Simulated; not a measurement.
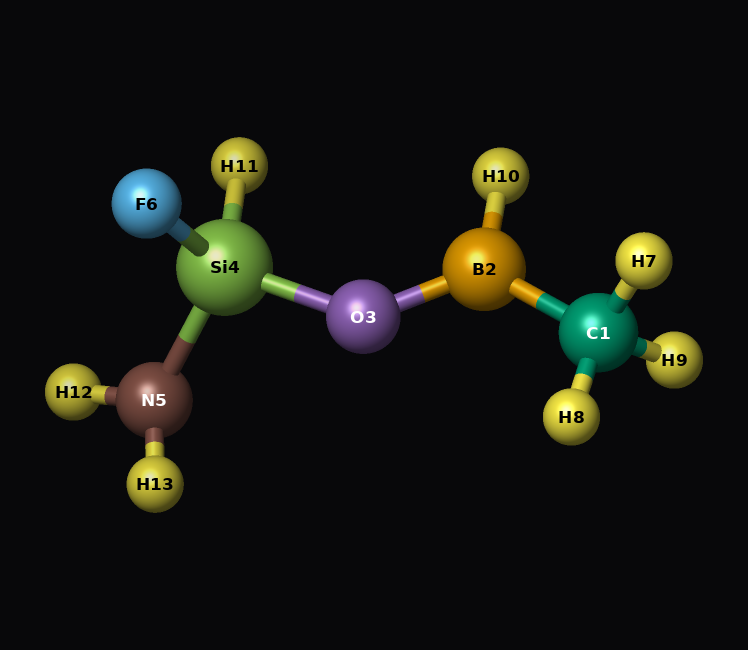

Numbered structure. Computed geometry: PBE-D4/def2-SVP optimisation. No frequency run is at hand to confirm it as a minimum.

Give the bond lengths.

| bond | length (Å) | order |
| --- | --- | --- |
| C1–B2 | 1.568 | single |
| C1–H7 | 1.113 | single |
| C1–H8 | 1.108 | single |
| C1–H9 | 1.113 | single |
| B2–O3 | 1.368 | single |
| B2–H10 | 1.229 | single |
| O3–Si4 | 1.682 | single |
| Si4–N5 | 1.713 | single |
| Si4–F6 | 1.639 | single |
| Si4–H11 | 1.491 | single |
| N5–H12 | 1.022 | single |
| N5–H13 | 1.023 | single |

Time and hardware: the calculation behind this (13 atoms in its input) needed 58 s on 2 threads of AMD EPYC 7R13. The host was shared with other jobs. The program was a development build.
